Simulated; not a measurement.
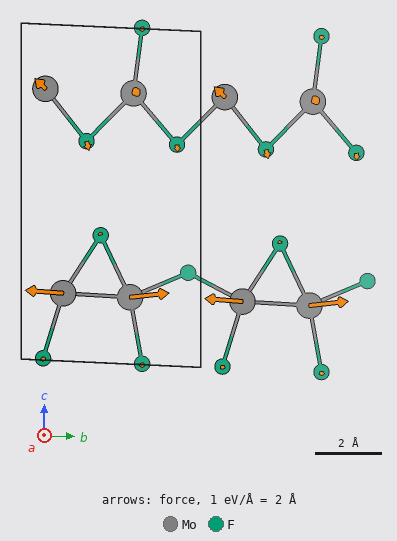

Starting geometry of solid Mo$_{2}$F$_{3}$ (a generated structure, set up in P1) (coarse preliminary run) with the computed forces as orange arrows. Style: ball-and-stick. Shown: the cell of the calculation, repeated 1 × 2 × 1 with one cell outlined, along the a axis.

The calculation used DFT PBE, scalar-relativistic, plane waves, PAW.

Input file:
```yaml
crystal:
  lattice:
    - [2.6708209717, 0.0, 0.0]
    - [-0.5694500106, 5.5018463131, 0.0]
    - [-0.0968083196, -0.4748156293, 10.2828281793]
  atoms:
    - { symbol: Mo, position: [0.4705614805, 0.6064767246, 0.1989411597] }
    - { symbol: Mo, position: [0.650227573, 0.2331456487, 0.2016906895] }
    - { symbol: Mo, position: [0.6452373141, 0.1347661007, 0.8078346568] }
    - { symbol: Mo, position: [0.4283287002, 0.625699725, 0.806424687] }
    - { symbol: F, position: [0.0773122668, 0.9301718649, 0.2798836857] }
    - { symbol: F, position: [0.5692943558, 0.4427053716, 0.3794754821] }
    - { symbol: F, position: [0.5311038887, 0.8681044398, 0.6599257812] }
    - { symbol: F, position: [0.5342781316, 0.3637922564, 0.6577735183] }
    - { symbol: F, position: [0.4215367487, 0.6736213281, 0.0026430939] }
    - { symbol: F, position: [0.6721195405, 0.1215165403, 0.0054072458] }
basis:
  ecutwfc: 420
kpoints:
  mp_grid: { grid: [6, 4, 2] }
hamiltonian:
  xc: pbe
scf:
  occupations: { method: gaussian, width: 0.1 }
  lower_state_search: "off"
output:
  forces: true
  stress: true
  eigenvalues: true
relax:
  adjacent_minimum: "off"
  f_tol: 0.04
  max_steps: 70
  cell: { stress_tol: 0.4 }
```

Launched with:
```bash
dft run input.yaml --threads 1 --pin off --max-ram 2560MiB --backend cpu --events-out ev --progress --plain --runs-dir out
```

Q: What follows when this structure is relaxed?

A: It isn't relaxed: the largest force vector, on Mo1, is 0.69 eV/Å. The final displacements have little in common with the starting forces (cosine between the two patterns 0.13). F5 moves most relative to the cell: 0.22 Å along [−1 0 −2]. Largest moves by element: F 0.22 Å, Mo 0.12 Å. The drawn cell changes as follows: a 2.671 → 2.570 Å (−3.8 %), b 5.531 → 5.765 Å (+4.2 %), c 10.294 → 10.470 Å (+1.7 %), α 92.6° → 93.7°, γ 95.9° → 96.9°; the volume changes by +1.7 %. Near-neighbour distances that change, for instance: Mo1–F5 2.402 → 2.265 Å, Mo3–Mo4 2.835 → 2.971 Å, Mo1–Mo1 2.671 → 2.570 Å, Mo1–Mo2 2.853 → 2.917 Å. Among the angles between lasting bonds that change: Mo1–F5–Mo2 138.2° → 148.5°, Mo1–F5–Mo2 94.5° → 102.8°, Mo1–F5–Mo2 139.5° → 147.6°. The space group stays P1 (No. 1). After 6 accepted moves (9 points after the start) the energy has fallen by 0.212 eV per cell of the calculation. Largest force component: 0.6 eV/Å at the start, 0.013 eV/Å at the end. The pressure goes from −0.03 to 0.00 GPa. The line search rejected the trial step at point 4 of the run, counted from 0. At 2 points the geometry stayed and the basis and grid were re-selected for the new cell (energy shift of 16.2 meV per cell of the calculation at most each time). Cost: 2.6 min on 1 thread of Intel(R) Xeon(R) Platinum 8488C (Sapphire Rapids) (shared host), peak memory 0.51 GiB.

Limits of the set-up: the k-point mesh may be coarse for a cell with partly filled bands.
